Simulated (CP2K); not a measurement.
**C2H2 (acetylene): levels of theory compared**

Wanted: a comparison of 3 runs (Pade/SZV-MOLOPT-SR-GTH, B3LYP/6-31G*, PBE0/TZV2P-MOLOPT-PBE0-GTH) of C2H2 (acetylene). 

Program for the calculation: CP2K 2026.2.

## (1) The structure to begin with

The species is C2H2 (4 atoms), meant as a singlet with charge 0. As SMILES, `C#C`. Geometry: relaxed at PBE0-D4/def2-TZVP.

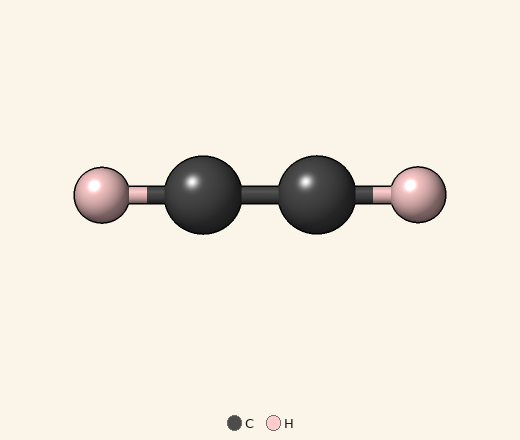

Viewed from a chosen angle; carbon dark grey, hydrogen pink.

## (2) The energy at Pade/SZV-MOLOPT-SR-GTH (core potential) (run 1)

calc.inp reads:

```
&global
   project calc
   run_type ENERGY
   print_level MEDIUM
&end
&force_eval
   method QS
   &dft
      basis_set_file_name BASIS_MOLOPT
      potential_file_name GTH_POTENTIALS
      &qs
         method GPW
         eps_default 1.0E-10
      &end
      &mgrid
         cutoff 400
         rel_cutoff 50
         ngrids 4
      &end
      &poisson
         periodic NONE
         poisson_solver WAVELET
      &end
      &scf
         scf_guess ATOMIC
         eps_scf 1.0E-06
         max_scf 150
         added_mos 10
         &diagonalization
            algorithm STANDARD
         &end
         &mixing
            method DIRECT_P_MIXING
            alpha 0.4
         &end
      &end
      &xc
         &xc_functional PADE
         &end
      &end
      &print
         &moments
            periodic F
            reference COM
            max_moment 1
         &end
         &mo ON
            energies T
            occupation_numbers T
            ndigits 6
            &each
               qs_scf 0
            &end
            add_last NUMERIC
         &end
         &hirshfeld OFF
         &end
      &end
   &end
   &subsys
      ! box in angstrom
      &cell
         abc 13 13 13
         periodic NONE
      &end
      &coord
         UNIT bohr
         C      0.2938524    -1.0244205     0.3787011
         C     -0.2938524     1.0244205    -0.3787011
         H      0.8167396    -2.8468724     1.0523885
         H     -0.8167396     2.8468724    -1.0523885
      &end
      &topology
         &center_coordinates
         &end
      &end
      &kind C
         basis_set SZV-MOLOPT-SR-GTH-q4
         potential GTH-PADE-q4
      &end
      &kind H
         basis_set SZV-MOLOPT-SR-GTH-q1
         potential GTH-PADE-q1
      &end
   &end
&end
```

Run with:

```sh
$ OMP_NUM_THREADS=1 cp2k.psmp -i calc.inp > calc.out 2>&1
```

What it wrote:

```text
CP2K| version string:                                       CP2K version 2026.2
[...]
 GLOBAL| Method name                                                        CP2K
[...]
 GLOBAL| Run type                                                         ENERGY
[...]
 DFT| Spin restricted Kohn-Sham (RKS) calculation                            RKS
 DFT| Multiplicity                                                             1
[...]
 DFT| Charge                                                                   0
[...]
 FUNCTIONAL| PADE:
 QS| Method:                                                                 GPW
[...]
 QS| Density cutoff [a.u.]:                                                200.0
[...]
 QS| Relative density cutoff [a.u.]:                                        25.0
[...]
                             - Atoms:                                          4
[...]
                             - Spherical basis functions:                     10
[...]
 Number of electrons:                                                         10
[...]
     1 P_Mix/Diag. 0.40E+00    3.7     1.32687749       -11.7115706491 -1.17E+01
[...]
    12 DIIS/Diag.  0.42E-09    2.8     6.1837E-10       -12.4052047662 -1.57E-12
  *** SCF run converged in    12 steps ***
[...]
  Overlap energy of the core charge distribution:               0.00003429412088
  Self energy of the core charge distribution:                -28.69894491245097
  Core Hamiltonian energy:                                      9.22661177400009
  Hartree energy:                                              11.09504493465972
  Exchange-correlation energy:                                 -4.02795085653727
  Total energy:                                               -12.40520476620756
[...]
 ENERGY| Total FORCE_EVAL ( QS ) energy [hartree]            -12.405204766207561
[...]
```

Run time: 38 s. Hardware: 1 thread of Arm Neoverse N1, shared host; peak memory 1.3 GiB.

## (3) A single-point energy at B3LYP/6-31G(d) (spherical functions) (run 2)

molecule.inp reads:

```
&GLOBAL
   PROJECT molecule
   RUN_TYPE ENERGY
   PRINT_LEVEL MEDIUM
&END GLOBAL
&FORCE_EVAL
   METHOD Quickstep
   &DFT
      BASIS_SET_FILE_NAME ./6_31gs.basis
      POTENTIAL_FILE_NAME POTENTIAL
      &QS
         METHOD GAPW
         EPS_DEFAULT 1.0E-10
      &END QS
      &MGRID
         CUTOFF 280
         REL_CUTOFF 50
         NGRIDS 4
      &END MGRID
      &POISSON
         PERIODIC NONE
         POISSON_SOLVER WAVELET
      &END POISSON
      &SCF
         SCF_GUESS ATOMIC
         EPS_SCF 1.0E-07
         MAX_SCF 80
         ADDED_MOS 3
         &DIAGONALIZATION
            ALGORITHM STANDARD
         &END DIAGONALIZATION
         &MIXING
            METHOD DIRECT_P_MIXING
            ALPHA 0.4
         &END MIXING
      &END SCF
      &XC
         &XC_FUNCTIONAL
            &HYB_GGA_XC_B3LYP
            &END HYB_GGA_XC_B3LYP
         &END XC_FUNCTIONAL
         &HF
            FRACTION 0.2
            &SCREENING
               EPS_SCHWARZ 1.0E-10
            &END SCREENING
            &MEMORY
               MAX_MEMORY 1050
            &END MEMORY
         &END HF
      &END XC
      &PRINT
         &MOMENTS
            PERIODIC F
            REFERENCE COM
            MAX_MOMENT 1
         &END MOMENTS
         &MO ON
            ENERGIES T
            OCCUPATION_NUMBERS T
            NDIGITS 6
            &EACH
               QS_SCF 0
            &END EACH
            ADD_LAST NUMERIC
         &END MO
         &LOWDIN ON
         &END LOWDIN
         &HIRSHFELD OFF
         &END HIRSHFELD
         &MO_MOLDEN ON
            NDIGITS 8
         &END MO_MOLDEN
      &END PRINT
   &END DFT
   &SUBSYS
      &CELL
         ABC 13 13 13
         PERIODIC NONE
      &END CELL
      &COORD
         C      6.655500     5.957900     6.700400
         C      6.344500     7.042100     6.299600
         H      6.932200     4.993500     7.056900
         H      6.067800     8.006500     5.943100
      &END COORD
      &KIND C
         BASIS_SET 6-31Gs
         POTENTIAL ALL
         LEBEDEV_GRID 194
         RADIAL_GRID 100
      &END KIND
      &KIND H
         BASIS_SET 6-31Gs
         POTENTIAL ALL
         LEBEDEV_GRID 194
         RADIAL_GRID 100
      &END KIND
   &END SUBSYS
&END FORCE_EVAL
```

Run with:

```sh
$ OMP_NUM_THREADS=1 cp2k.psmp -i molecule.inp > molecule.out 2>&1
```

What it wrote:

```text
CP2K| version string:                                       CP2K version 2026.2
[...]
 GLOBAL| Method name                                                        CP2K
[...]
 GLOBAL| Run type                                                         ENERGY
[...]
 DFT| Spin restricted Kohn-Sham (RKS) calculation                            RKS
 DFT| Multiplicity                                                             1
[...]
 DFT| Charge                                                                   0
[...]
 FUNCTIONAL| HYB_GGA_XC_B3LYP:
[...]
 QS| Method:                                                                GAPW
[...]
 QS| Density cutoff [a.u.]:                                                140.0
[...]
 QS| Relative density cutoff [a.u.]:                                        25.0
[...]
                             - Atoms:                                          4
[...]
                             - Spherical basis functions:                     32
[...]
 Number of electrons:                                                         14
[...]
     1 P_Mix/Diag. 0.40E+00    5.6     0.46206087       -77.5570120522 -7.76E+01
[...]
    12 DIIS/Diag.  0.44E-07    7.1     0.00000002       -77.3232960617 -1.28E-13
  *** SCF run converged in    12 steps ***
[...]
  Overlap energy of the core charge distribution:               0.00007548758957
  Self energy of the core charge distribution:                -61.04644115584121
  Core Hamiltonian energy:                                    -13.78692016208385
  Hartree energy:                                              25.01331356510114
  Exchange-correlation energy:                                 -3.62075112255555
  Hartree-Fock Exchange energy:                                -2.20174866571800
[...]
 ENERGY| Total FORCE_EVAL ( QS ) energy [hartree]            -77.323296061745722
[...]
```

It took 68 s on 1 thread of Arm Neoverse N1, shared host; peak memory 0.96 GiB.

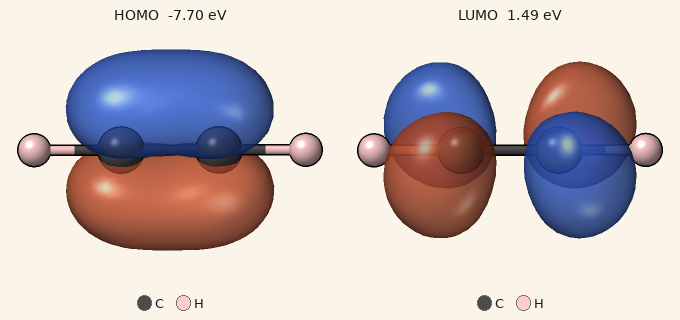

Frontier orbitals of this run, surfaces at ±0.2 Å^-3/2.

## (4) A single-point energy at PBE0/TZV2P-MOLOPT-PBE0-GTH (core potential) (run 3)

molecule.xyz reads:

```xyz
4

C      0.155500    -0.542100     0.200400
C     -0.155500     0.542100    -0.200400
H      0.432200    -1.506500     0.556900
H     -0.432200     1.506500    -0.556900
```

job.inp reads:

```
&GLOBAL
    PROJECT_NAME job
    RUN_TYPE ENERGY
    PRINT_LEVEL MEDIUM
&END GLOBAL

&FORCE_EVAL
    METHOD QS
    &DFT
        BASIS_SET_FILE_NAME BASIS_MOLOPT_UZH
        BASIS_SET_FILE_NAME BASIS_ADMM_UZH
        POTENTIAL_FILE_NAME POTENTIAL_UZH
        ! Quickstep
        &QS
            METHOD GPW
            EPS_DEFAULT 1.0E-10
        &END QS
        &MGRID
            CUTOFF 400
            REL_CUTOFF 50
            NGRIDS 4
        &END MGRID
        ! no periodic images
        &POISSON
            PERIODIC NONE
            POISSON_SOLVER WAVELET
        &END POISSON
        ! SCF settings
        &SCF
            SCF_GUESS ATOMIC
            EPS_SCF 1.0E-06
            MAX_SCF 50
            &OT
                MINIMIZER CG
                PRECONDITIONER FULL_SINGLE_INVERSE
            &END OT
            &OUTER_SCF
                EPS_SCF 1.0E-06
                MAX_SCF 5
            &END OUTER_SCF
        &END SCF
        ! functional
        &XC
            &XC_FUNCTIONAL
                &PBE
                    SCALE_X 0.75
                    SCALE_C 1.0
                &END PBE
            &END XC_FUNCTIONAL
            ! exact exchange
            &HF
                FRACTION 0.25
                &SCREENING
                    EPS_SCHWARZ 1.0E-09
                &END SCREENING
                &MEMORY
                    MAX_MEMORY 1050
                &END MEMORY
            &END HF
        &END XC
        &AUXILIARY_DENSITY_MATRIX_METHOD
            ADMM_TYPE ADMMS
            EXCH_CORRECTION_FUNC PBEX
        &END AUXILIARY_DENSITY_MATRIX_METHOD
        &PRINT
            &MOMENTS
                PERIODIC F
                REFERENCE COM
                MAX_MOMENT 1
            &END MOMENTS
            &MO_CUBES
                NLUMO 1
                NHOMO -1
                WRITE_CUBE F
            &END MO_CUBES
            &HIRSHFELD OFF
            &END HIRSHFELD
        &END PRINT
    &END DFT
    &SUBSYS
        &CELL
            ABC 13 13 13
            PERIODIC NONE
        &END CELL
        &TOPOLOGY
            COORD_FILE_NAME molecule.xyz
            COORD_FILE_FORMAT XYZ
            &CENTER_COORDINATES
            &END CENTER_COORDINATES
        &END TOPOLOGY
        &KIND C
            BASIS_SET ORB TZV2P-MOLOPT-PBE0-GTH-q4
            BASIS_SET AUX_FIT admm-tzp-q4
            POTENTIAL GTH-PBE0-q4
        &END KIND
        &KIND H
            BASIS_SET ORB TZV2P-MOLOPT-PBE0-GTH-q1
            BASIS_SET AUX_FIT admm-tzp-q1
            POTENTIAL GTH-PBE0-q1
        &END KIND
    &END SUBSYS
&END FORCE_EVAL
```

Run with:

```sh
$ OMP_NUM_THREADS=1 cp2k.psmp -i job.inp > job.out 2>&1
```

What it wrote:

```text
CP2K| version string:                                       CP2K version 2026.2
[...]
 GLOBAL| Method name                                                        CP2K
[...]
 GLOBAL| Run type                                                         ENERGY
[...]
 DFT| Spin restricted Kohn-Sham (RKS) calculation                            RKS
 DFT| Multiplicity                                                             1
[...]
 DFT| Charge                                                                   0
[...]
 FUNCTIONAL| PBE:
 QS| Method:                                                                 GPW
[...]
 QS| Density cutoff [a.u.]:                                                200.0
[...]
 QS| Relative density cutoff [a.u.]:                                        25.0
[...]
                             - Atoms:                                          4
[...]
                             - Spherical basis functions:                     86
[...]
 Number of electrons:                                                         10
[...]
     1 OT CG       0.80E-01    9.8     0.19844411       -10.9624459673 -1.10E+01
[...]
  *** SCF run converged in    27 steps ***
[...]
  Overlap energy of the core charge distribution:               0.00001957467088
  Self energy of the core charge distribution:                -29.35218771827427
  Core Hamiltonian energy:                                      9.11469500535859
  Hartree energy:                                              11.83698758277854
  Exchange-correlation energy:                                 -3.14358901505854
  Hartree-Fock Exchange energy:                                -0.93241016571086
  Total energy:                                               -12.47648473623565
[...]
 HOMO - LUMO gap [eV] :    9.328913
 ENERGY| Total FORCE_EVAL ( QS ) energy [hartree]            -12.476484736235653
[...]
```

Run time: 6.6 min. Hardware: 1 thread of Arm Neoverse N1, shared host; peak memory 1.7 GiB.

## (5) All runs side by side

```
run                                        level  core potential  scheme  energy (Eh)  dipole moment (D)  HOMO energy (eV)  LUMO energy (eV)  wall time
  1      Pade/SZV-MOLOPT-SR-GTH (core potential)        GTH-PADE     GPW   -12.405205               0.00             -6.80              2.10       38 s
  2           B3LYP/6-31G* (spherical functions)            none    GAPW   -77.323296               0.00             -7.70              1.49       68 s
  3  PBE0/TZV2P-MOLOPT-PBE0-GTH (core potential)        GTH-PBE0     GPW   -12.476485               0.00             -8.44              0.89    6.6 min
```

## (6) Outcome

| quantity | value |
| --- | --- |
| run 3: total energy | -12.47648 Eh |
| run 3: dipole moment | 0.00 D |
| run 3: HOMO energy | -8.44 eV |
| run 3: LUMO energy | 0.89 eV |
| run 3: HOMO–LUMO gap | 9.33 eV |

In words: The HOMO–LUMO gap runs from 8.90 eV (Pade/SZV-MOLOPT-SR-GTH) to 9.33 eV (PBE0/TZV2P-MOLOPT-PBE0-GTH). The two ends differ in method and basis. Totals of different functionals can't be ranked against each other. Some runs of one species differ in core potentials or relativity; totals across that change don't compare. In run 1 the basis is minimal, so the values are rough. All runs together took 8.4 min, the longest 6.6 min.
